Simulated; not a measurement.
**Geometry relaxation of Mg₃O (part 1 of 2)**

The run: geometry relaxation of Mg₃O (Pm-3m, 4 atoms in the cell). Method and program: DFT, PBE, PAW with the program's default frozen-core files, scalar-relativistic, no spin polarisation.

The structure was built on a prototype by a generator; it need not be a known phase. It belongs to a series of runs on one base structure; here: cell and atoms relaxed, PAW files.

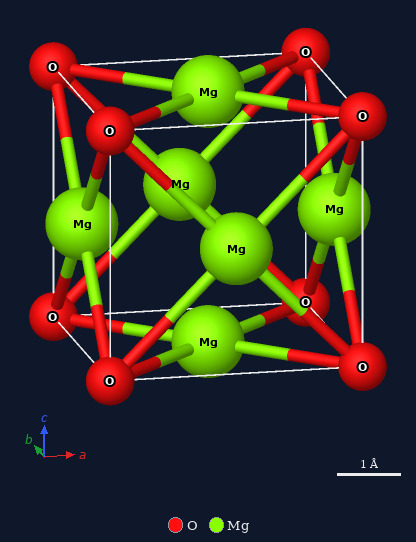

Figure 1. The starting structure (ball-and-stick view of the cell of the calculation, seen slightly off an axis). An atom can appear more than once, as a periodic image.

## Input
```yaml
crystal:
  lattice:
    - [4.1568368459, 0.0, 0.0]
    - [0.0, 4.1568368459, 0.0]
    - [0.0, 0.0, 4.1568368459]
  atoms:
    - { symbol: O, position: [0.0, 0.0, 0.0] }
    - { symbol: Mg, position: [0.0, 0.5, 0.5] }
    - { symbol: Mg, position: [0.5, 0.0, 0.5] }
    - { symbol: Mg, position: [0.5, 0.5, 0.0] }
kpoints:
  mp_grid: { grid: [9, 9, 9] }
scf:
  occupations: { method: fermi_dirac, width: 0.05 }
hamiltonian:
  xc: pbe
  pseudopotentials: { kind: paw }
output:
  forces: true
  stress: true
  write_density: true
  write_potential: true
  elf: true
  volumetric_format: npy
relax:
  f_tol: 0.005
  max_steps: 50
  cell: {}
```

Launched with:
```bash
dft run input.yaml --threads 1 --pin off --max-ram 3072MiB --backend cpu --events-out ev --progress --plain --runs-dir out
```

## Output
```
Engine: dft, aarch64-unknown-linux-gnu
Pseudopotentials: kind: paw
Pseudopotential: O, paw, valence charge 6, recommended cutoff 420 eV (normal), O.paw
Pseudopotential: Mg, paw, valence charge 10, recommended cutoff 420 eV (normal), Mg.paw
Functional definition: PBE
  parameter kappa = 0.804
  parameter beta = 0.06672455060314922
  exchange = pbe_x(kappa = kappa, mu = beta*pi^2/3)
  correlation = pbe_c(beta = beta)
Crystal: 4 atoms, lattice volume = 71.827 Å³
Basis set: ecut = 420 eV, 1365 PW (Γ), exchange–correlation on 60×60×60 points (8 copies of the dense FFT grid, shifted against one another)
Bands: 22, of which v1, the nominal top of the filled ones, is band 18 counted from 1 (17 counted from 0)
Symmetry: 48 space group operations
Space group: Pm-3m (ITA 221), of the structure as read, at distance tolerance 4.2e-5 Å
k-points: 35 of 729
Non-local potential: O, projectors of the file, l = 0: 2, l = 1: 2, l = 2: 1
Non-local potential: Mg, projectors of the file, l = 0: 3, l = 1: 2, l = 2: 1
PAW form: soft (Blöchl's): semilocal exchange-correlation on the pseudo side does not see the compensation charge
PAW one-centre angular grid: O, 110 points (default); XC on 64 Gauss nodes
PAW one-centre angular grid: Mg, 110 points (default); XC on 64 Gauss nodes
Initial density: superposition of atomic densities (neutral atoms: chi_scale 0, normalization atom), corrected by the library's trained network
Initial wavefunctions: pseudopotential atomic-orbital guess
Functional: x = pbe(κ = 0.804, μ = 0.2195149727645171), c = pbe(β = 0.06672455060314922)
SCF iter   1: F=—  HF=-6336.791847 eV  |F-HF|=—  |Δ(HF+E_count)|=         —  Δρ=3.80e-3  dr2=1.30e-2  ethr=1.77e-3  ⟨swp⟩=6.2  Hψ=3379  notcnv=0
preconditioner: auto → Kerker (q_TF=auto, 2.432 Å⁻¹)  [metal: Δε(μ)=0.018 eV  Ē_g=5.462 eV  σ=0.050 eV  W_gap=0.09  n_scr=18 (ndim 8)  ℏωp=13.9 eV  f_vac=0.000  D(μ)=1.68/eV (n_scr^D=6)]
SCF iter   2: F=—  HF=-6336.789254 eV  |F-HF|=—  |Δ(HF+E_count)|=   2.59e-3  Δρ=2.99e-3  dr2=8.65e-3  ethr=3.60e-5  ⟨swp⟩=1.7  Hψ=1156  notcnv=0
SCF iter   3: F=—  HF=-6336.788055 eV  |F-HF|=—  |Δ(HF+E_count)|=   1.20e-3  Δρ=1.68e-3  dr2=2.42e-3  ethr=2.40e-5  ⟨swp⟩=2.0  Hψ=1024  notcnv=0
SCF iter   4: F=—  HF=-6336.787960 eV  |F-HF|=—  |Δ(HF+E_count)|=   9.53e-5  Δρ=1.53e-3  dr2=2.00e-3  ethr=6.71e-6  ⟨swp⟩=1.0  Hψ=770  notcnv=0
SCF iter   5: F=—  HF=-6336.787663 eV  |F-HF|=—  |Δ(HF+E_count)|=   2.96e-4  Δρ=2.00e-4  dr2=4.32e-5  ethr=5.56e-6  ⟨swp⟩=2.0  Hψ=845  notcnv=0
SCF iter   6: F=—  HF=-6336.787536 eV  |F-HF|=—  |Δ(HF+E_count)|=   1.27e-4  Δρ=6.03e-5  dr2=3.87e-6  ethr=1.20e-7  ⟨swp⟩=1.9  Hψ=829  notcnv=0
SCF iter   7: F=—  HF=-6336.787536 eV  |F-HF|=—  |Δ(HF+E_count)|=   3.29e-7  Δρ=1.82e-5  dr2=3.68e-7  ethr=1.08e-8  ⟨swp⟩=1.5  Hψ=811  notcnv=0
SCF iter   8: F=-6336.787536 eV  HF=-6336.787536 eV  |F-HF|=3.54e-8  |Δ(HF+E_count)|=   4.14e-8  Δρ=6.00e-6  dr2=3.88e-8  ethr=2.78e-10  ⟨swp⟩=7.4  Hψ=3901  notcnv=0
SCF 1 converged in 8 iterations: F = -6336.787536 eV  dr2 = 3.88e-8
  greatest PAW one-centre occupation: 1.000 electrons in one spin orbital (limit 2), on the Mg atom at site 3 (counted from 0), in its partial waves of l = 0
relax step   1: F+E_penalty+E_count = -6336.78753571 eV  Δ(F+E_penalty+E_count) = +0.000e0 eV  max|allowed force component| = 2.697e-29 eV/Å  Δτ_max = 0.0000 Å  P = -1.207 GPa  Ω = 71.827 Å³  (8 SCF iters, dr2 threshold 1.00e-7 eV, accepted)
Crystal: 4 atoms, lattice volume = 69.318 Å³
Basis set: ecut = 420 eV, 1357 PW (Γ), exchange–correlation on 60×60×60 points (8 copies of the dense FFT grid, shifted against one another)
Initial density: handed on by an earlier stage of this run
Initial wavefunctions: those handed on with the density
iter 1 solved again at ethr=1.06e-4 eV; its pass at ethr=3.10e-3 eV (dr2=3.82e-2 eV) is discarded
SCF iter   1: F=—  HF=-6336.802351 eV  |F-HF|=—  |Δ(HF+E_count)|=         —  Δρ=5.68e-3  dr2=3.82e-2  ethr=1.06e-4  ⟨swp⟩=1.0  Hψ=4025  notcnv=0
preconditioner: auto → Kerker (q_TF=auto, 2.446 Å⁻¹)  [metal: Δε(μ)=0.007 eV  Ē_g=5.595 eV  σ=0.050 eV  W_gap=0.03  n_scr=18 (ndim 8)  ℏωp=14.1 eV  f_vac=0.000  D(μ)=1.71/eV (n_scr^D=6)]
SCF iter   2: F=—  HF=-6336.797842 eV  |F-HF|=—  |Δ(HF+E_count)|=   4.51e-3  Δρ=2.48e-3  dr2=1.01e-2  ethr=1.06e-4  ⟨swp⟩=1.4  Hψ=806  notcnv=0
SCF iter   3: F=—  HF=-6336.795980 eV  |F-HF|=—  |Δ(HF+E_count)|=   1.86e-3  Δρ=5.49e-4  dr2=6.08e-4  ethr=2.81e-5  ⟨swp⟩=2.0  Hψ=838  notcnv=0
SCF iter   4: F=—  HF=-6336.795751 eV  |F-HF|=—  |Δ(HF+E_count)|=   2.29e-4  Δρ=1.56e-4  dr2=2.03e-5  ethr=1.69e-6  ⟨swp⟩=2.0  Hψ=945  notcnv=0
SCF iter   5: F=—  HF=-6336.795627 eV  |F-HF|=—  |Δ(HF+E_count)|=   1.24e-4  Δρ=4.88e-5  dr2=1.75e-6  ethr=5.65e-8  ⟨swp⟩=2.1  Hψ=995  notcnv=0
SCF iter   6: F=-6336.795627 eV  HF=-6336.795627 eV  |F-HF|=4.13e-8  |Δ(HF+E_count)|=   2.72e-7  Δρ=1.36e-5  dr2=1.40e-7  ethr=1.11e-9  ⟨swp⟩=8.0  Hψ=4876  notcnv=0
SCF 2 converged in 6 iterations: F = -6336.795627 eV  dr2 = 1.40e-7
  Residual-converged pass: ⟨swp⟩=1.0  Hψ=911  notcnv=0  max |occ|·‖R‖ = 7.0e-9 eV (tolerance 1.0e-8 eV)  dr2=1.40e-7  dr2_onsite=9.31e-9  max |Δocc| = 1.2e-10
relax step   2: F+E_penalty+E_count = -6336.79562692 eV  Δ(F+E_penalty+E_count) = -8.091e-3 eV  max|allowed force component| = 1.499e-28 eV/Å  Δτ_max = 0.0000 Å  P = +0.581 GPa  Ω = 69.318 Å³  energy of the carried Pulay correction = +2.804e-3 eV  (6 SCF iters, dr2 threshold 4.00e-7 eV, accepted)
Crystal: 4 atoms, lattice volume = 70.114 Å³
iter 1 solved again at ethr=1.10e-5 eV; its pass at ethr=3.10e-3 eV (dr2=3.95e-3 eV) is discarded
SCF iter   1: F=—  HF=-6336.796942 eV  |F-HF|=—  |Δ(HF+E_count)|=         —  Δρ=1.84e-3  dr2=4.07e-3  ethr=1.10e-5  ⟨swp⟩=1.0  Hψ=3354  notcnv=0
preconditioner: auto → Kerker (q_TF=auto, 2.441 Å⁻¹)  [metal: Δε(μ)=0.050 eV  Ē_g=5.608 eV  σ=0.050 eV  W_gap=0.23  n_scr=18 (ndim 8)  ℏωp=14.0 eV  f_vac=0.000  D(μ)=1.64/eV (n_scr^D=6)]
SCF iter   2: F=—  HF=-6336.796459 eV  |F-HF|=—  |Δ(HF+E_count)|=   4.83e-4  Δρ=8.00e-4  dr2=1.08e-3  ethr=1.10e-5  ⟨swp⟩=1.1  Hψ=773  notcnv=0
SCF iter   3: F=—  HF=-6336.796259 eV  |F-HF|=—  |Δ(HF+E_count)|=   2.01e-4  Δρ=1.82e-4  dr2=6.61e-5  ethr=3.00e-6  ⟨swp⟩=2.0  Hψ=833  notcnv=0
SCF iter   4: F=—  HF=-6336.796111 eV  |F-HF|=—  |Δ(HF+E_count)|=   1.48e-4  Δρ=5.48e-5  dr2=2.75e-6  ethr=1.84e-7  ⟨swp⟩=2.0  Hψ=945  notcnv=0
iter 5 did not close the SCF: its close was put off for the readings that it lacked (scf_convergence_deferred on its scf_iter line)
SCF iter   5: F=-6336.796111 eV  HF=-6336.796111 eV  |F-HF|=1.00e-7  |Δ(HF+E_count)|=   5.74e-7  Δρ=1.77e-5  dr2=2.37e-7  ethr=7.65e-9  ⟨swp⟩=3.0  Hψ=1412  notcnv=0
SCF iter   6: F=-6336.796111 eV  HF=-6336.796111 eV  |F-HF|=7.14e-9  |Δ(HF+E_count)|=   2.68e-8  Δρ=4.80e-6  dr2=1.90e-8  ethr=6.57e-10  ⟨swp⟩=6.0  Hψ=4714  notcnv=0
SCF 3 converged in 6 iterations: F = -6336.796111 eV  dr2 = 1.90e-8
relax step   3: F+E_penalty+E_count = -6336.79611063 eV  Δ(F+E_penalty+E_count) = -4.837e-4 eV  max|allowed force component| = 5.036e-29 eV/Å  Δτ_max = 0.0000 Å  P = -0.019 GPa  Ω = 70.114 Å³  energy of the carried Pulay correction = +1.903e-3 eV  (6 SCF iters, dr2 threshold 4.00e-7 eV, accepted)
Initial wavefunctions: pseudopotential atomic-orbital guess (no wavefunctions were taken with the density)
iter 1 solved again at ethr=2.65e-6 eV; its pass at ethr=3.10e-3 eV (dr2=9.54e-4 eV) is discarded
SCF iter   1: F=—  HF=-6336.794484 eV  |F-HF|=—  |Δ(HF+E_count)|=         —  Δρ=1.08e-4  dr2=1.61e-6  ethr=2.65e-6  ⟨swp⟩=2.7  Hψ=5063  notcnv=0
eigensolver tolerance schedule: the retry pair's looser diagonalisation over-reported the residual by 592.60 of it (diagonalisation noise at 1.03 of the residual, at the tolerance the schedule requests for it); recorded, not acted on — ethr = c·dr2/N_el stays at c = 1.0e-1
preconditioner: auto → Kerker (q_TF=auto, 2.441 Å⁻¹)  [metal: Δε(μ)=0.058 eV  Ē_g=5.592 eV  σ=0.050 eV  W_gap=0.26  n_scr=18 (ndim 8)  ℏωp=14.0 eV  f_vac=0.000  D(μ)=1.66/eV (n_scr^D=6)]
SCF iter   2: F=—  HF=-6336.794361 eV  |F-HF|=—  |Δ(HF+E_count)|=   1.23e-4  Δρ=5.18e-5  dr2=2.41e-7  ethr=4.47e-9  ⟨swp⟩=2.0  Hψ=1190  notcnv=0
SCF iter   3: F=—  HF=-6336.794361 eV  |F-HF|=—  |Δ(HF+E_count)|=   6.50e-7  Δρ=8.20e-6  dr2=1.79e-8  ethr=6.70e-10  ⟨swp⟩=2.0  Hψ=975  notcnv=0
SCF iter   4: F=—  HF=-6336.794361 eV  |F-HF|=—  |Δ(HF+E_count)|=   1.66e-8  Δρ=8.75e-7  dr2=2.10e-10  ethr=4.98e-11  ⟨swp⟩=2.0  Hψ=990  notcnv=0
SCF iter   5: F=—  HF=-6336.794361 eV  |F-HF|=—  |Δ(HF+E_count)|=  1.76e-10  Δρ=2.82e-7  dr2=5.43e-11  ethr=1.00e-12  ⟨swp⟩=2.0  Hψ=1214  notcnv=0
SCF iter   6: F=-6336.794361 eV  HF=-6336.794361 eV  |F-HF|=4.55e-12  |Δ(HF+E_count)|=  7.28e-12  Δρ=1.05e-7  dr2=8.86e-12  ethr=1.00e-12  ⟨swp⟩=5.4  Hψ=3036  notcnv=0
SCF 4 converged in 6 iterations: F = -6336.794361 eV  dr2 = 8.86e-12
relax step   4: F+E_penalty+E_count = -6336.79436143 eV  Δ(F+E_penalty+E_count) = +1.749e-3 eV  max|allowed force component| = 1.338e-28 eV/Å  Δτ_max = 0.0000 Å  P = -0.062 GPa  Ω = 70.114 Å³  stress off target by 6.15e-2 GPa  SCF on the basis re-selected at this cell (its energy is not comparable with the rows above)  (6 SCF iters)
basis re-selected at this cell: Δ(F+E_penalty+E_count) = +1.749e-3 eV, ΔP = -0.043 GPa vs the last step (what re-selecting the basis moved, of the pressure what is left beyond the Pulay correction that the steps carried, after the strain that the cell walked since its last selection, with what the two solves' SCF thresholds leave and, on support functions, any second-order correction that the steps lacked; it is no measure of the basis error at this ecutwfc). This SCF's stress stands 6.15e-2 GPa from its target on what of the cell is left free (relax.cell.stress_tol is 5.00e-2 GPa) and its largest allowed force component is 1.34e-28 eV/Å (relax.f_tol is 5.00e-3 eV/Å): not within both, so this SCF does not close the relaxation
Crystal: 4 atoms, lattice volume = 70.031 Å³
iter 1 solved again at ethr=1.18e-7 eV; its pass at ethr=3.10e-3 eV (dr2=4.24e-5 eV) is discarded
SCF iter   1: F=—  HF=-6336.794600 eV  |F-HF|=—  |Δ(HF+E_count)|=         —  Δρ=1.88e-4  dr2=4.27e-5  ethr=1.18e-7  ⟨swp⟩=1.0  Hψ=3237  notcnv=0
preconditioner: auto → Kerker (q_TF=auto, 2.442 Å⁻¹)  [metal: Δε(μ)=0.009 eV  Ē_g=5.594 eV  σ=0.050 eV  W_gap=0.04  n_scr=18 (ndim 8)  ℏωp=14.0 eV  f_vac=0.000  D(μ)=1.66/eV (n_scr^D=6)]
SCF iter   2: F=—  HF=-6336.794475 eV  |F-HF|=—  |Δ(HF+E_count)|=   1.25e-4  Δρ=8.23e-5  dr2=1.14e-5  ethr=1.18e-7  ⟨swp⟩=1.1  Hψ=773  notcnv=0
SCF iter   3: F=—  HF=-6336.794470 eV  |F-HF|=—  |Δ(HF+E_count)|=   5.03e-6  Δρ=1.85e-5  dr2=6.92e-7  ethr=3.15e-8  ⟨swp⟩=2.0  Hψ=835  notcnv=0
SCF iter   4: F=—  HF=-6336.794471 eV  |F-HF|=—  |Δ(HF+E_count)|=   9.79e-7  Δρ=5.57e-6  dr2=2.81e-8  ethr=1.92e-9  ⟨swp⟩=2.0  Hψ=945  notcnv=0
iter 5 did not close the SCF: its close was put off for the readings that it lacked (scf_convergence_deferred on its scf_iter line)
SCF iter   5: F=-6336.794471 eV  HF=-6336.794471 eV  |F-HF|=1.09e-9  |Δ(HF+E_count)|=   5.68e-9  Δρ=1.79e-6  dr2=2.43e-9  ethr=7.80e-11  ⟨swp⟩=3.0  Hψ=1415  notcnv=0
SCF iter   6: F=-6336.794471 eV  HF=-6336.794471 eV  |F-HF|=7.19e-11  |Δ(HF+E_count)|=  2.86e-10  Δρ=4.75e-7  dr2=1.86e-10  ethr=6.75e-12  ⟨swp⟩=4.5  Hψ=3986  notcnv=0
SCF 5 converged in 6 iterations: F = -6336.794471 eV  dr2 = 1.86e-10
relax step   5: F+E_penalty+E_count = -6336.79447089 eV  Δ(F+E_penalty+E_count) = -1.095e-4 eV  max|allowed force component| = 1.070e-29 eV/Å  Δτ_max = 0.0000 Å  P = -0.001 GPa  Ω = 70.031 Å³  energy of the carried Pulay correction = +9.320e-5 eV  (6 SCF iters, dr2 threshold 9.47e-9 eV, accepted)
iter 1 solved again at ethr=2.89e-6 eV; its pass at ethr=3.10e-3 eV (dr2=1.04e-3 eV) is discarded
SCF iter   1: F=—  HF=-6336.794506 eV  |F-HF|=—  |Δ(HF+E_count)|=         —  Δρ=4.60e-6  dr2=2.45e-9  ethr=2.89e-6  ⟨swp⟩=2.5  Hψ=4992  notcnv=0
eigensolver tolerance schedule: the retry pair's looser diagonalisation over-reported the residual by 425418.39 of it (diagonalisation noise at an unbounded share of the residual, at the tolerance the schedule requests for it); recorded, not acted on — ethr = c·dr2/N_el stays at c = 1.0e-1
preconditioner: auto → Kerker (q_TF=auto, 2.442 Å⁻¹)  [metal: Δε(μ)=0.009 eV  Ē_g=5.595 eV  σ=0.050 eV  W_gap=0.05  n_scr=18 (ndim 8)  ℏωp=14.0 eV  f_vac=0.000  D(μ)=1.66/eV (n_scr^D=6)]
SCF iter   2: F=—  HF=-6336.794384 eV  |F-HF|=—  |Δ(HF+E_count)|=   1.23e-4  Δρ=2.83e-6  dr2=1.18e-9  ethr=6.80e-12  ⟨swp⟩=3.8  Hψ=2124  notcnv=0
SCF iter   3: F=—  HF=-6336.794384 eV  |F-HF|=—  |Δ(HF+E_count)|=  7.58e-10  Δρ=1.19e-6  dr2=1.77e-10  ethr=3.29e-12  ⟨swp⟩=3.0  Hψ=1453  notcnv=0
SCF iter   4: F=—  HF=-6336.794384 eV  |F-HF|=—  |Δ(HF+E_count)|=  3.97e-10  Δρ=2.64e-7  dr2=4.38e-11  ethr=1.00e-12  ⟨swp⟩=3.0  Hψ=1441  notcnv=0
iter 5 did not close the SCF: its close was put off for the readings that it lacked (scf_convergence_deferred on its scf_iter line)
SCF iter   5: F=-6336.794384 eV  HF=-6336.794384 eV  |F-HF|=2.73e-12  |Δ(HF+E_count)|=  9.09e-13  Δρ=4.25e-8  dr2=1.69e-12  ethr=1.00e-12  ⟨swp⟩=1.0  Hψ=770  notcnv=0
iter 6 did not close the SCF: its close was put off for the readings that it lacked (scf_convergence_deferred on its scf_iter line)
SCF iter   6: F=-6336.794384 eV  HF=-6336.794384 eV  |F-HF|=0.00e0  |Δ(HF+E_count)|=  9.09e-13  Δρ=1.35e-8  dr2=1.65e-13  ethr=1.00e-12  ⟨swp⟩=1.0  Hψ=770  notcnv=0
iter 7 did not close the SCF: its close was put off for the readings that it lacked (scf_convergence_deferred on its scf_iter line)
SCF iter   7: F=-6336.794384 eV  HF=-6336.794384 eV  |F-HF|=9.09e-13  |Δ(HF+E_count)|=    0.00e0  Δρ=1.02e-8  dr2=7.44e-14  ethr=1.00e-12  ⟨swp⟩=1.0  Hψ=770  notcnv=0
iter 8 did not close the SCF: its close was put off for the readings that it lacked (scf_convergence_deferred on its scf_iter line)
SCF iter   8: F=-6336.794384 eV  HF=-6336.794384 eV  |F-HF|=9.09e-13  |Δ(HF+E_count)|=  9.09e-13  Δρ=5.79e-9  dr2=2.45e-14  ethr=1.00e-12  ⟨swp⟩=1.0  Hψ=770  notcnv=0
SCF iter   9: F=-6336.794384 eV  HF=-6336.794384 eV  |F-HF|=9.09e-13  |Δ(HF+E_count)|=  9.09e-13  Δρ=1.69e-9  dr2=2.21e-15  ethr=1.00e-12  ⟨swp⟩=2.4  Hψ=2323  notcnv=0
SCF 6 converged in 9 iterations: F = -6336.794384 eV  dr2 = 2.21e-15
relax step   6: F+E_penalty+E_count = -6336.79438371 eV  Δ(F+E_penalty+E_count) = +8.718e-5 eV  max|allowed force component| = 6.903e-30 eV/Å  Δτ_max = 0.0000 Å  P = -0.003 GPa  Ω = 70.031 Å³  stress off target by 2.70e-3 GPa  SCF on the basis re-selected at this cell (its energy is not comparable with the rows above)  (9 SCF iters)
```

Cost: the run behind this (4 atoms in its input) needed 15 s of wall time on one thread of Arm Neoverse V2, with a peak memory of 0.34 GiB. The host was shared, so the time is rough. The program was a development build.
